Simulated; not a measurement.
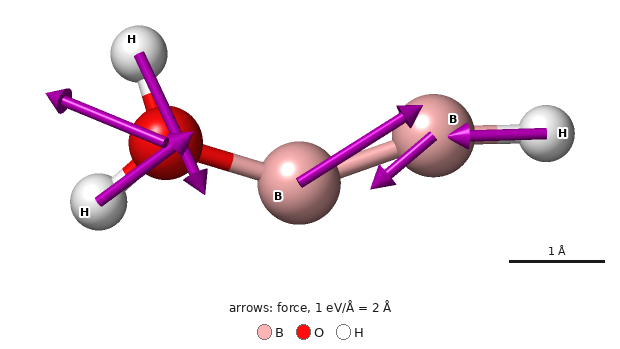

Starting geometry of B2H3O (multiplicity 2) with the computed forces as purple arrows. The picture is a ball-and-stick view, seen face on.

Computed with an electronic-structure code, UKS PBE0-D4/def2-TZVP. Settings: force threshold 0.005 eV/Å; at most 200 steps.

What follows when this structure is relaxed?

Answer. It isn't relaxed: the largest force vector, on an H atom, is 0.83 eV/Å. The final displacements follow the starting forces only in part (cosine between the two patterns 0.53). After 6 accepted moves (7 points after the start) the energy has fallen by 0.96 kcal/mol. Largest force component: 0.78 eV/Å at the start, 0.0031 eV/Å at the end. The line search rejected the trial step at point 3 of the run, counted from 0. The largest move after the best rigid fit is that of a B atom, 0.076 Å. Largest moves by element: B 0.076 Å, H 0.032 Å, O 0.012 Å. Among the contacts that change: B–B 1.511 → 1.472 Å, B–H 1.204 → 1.180 Å, H–O 0.988 → 0.969 Å, B–O 1.496 → 1.479 Å. Bond angles that change, for instance: B–B–O 144.0° → 150.5°, B–B–H 161.6° → 165.6°. The run took 30 s on 2 threads of Intel Xeon (shared host).
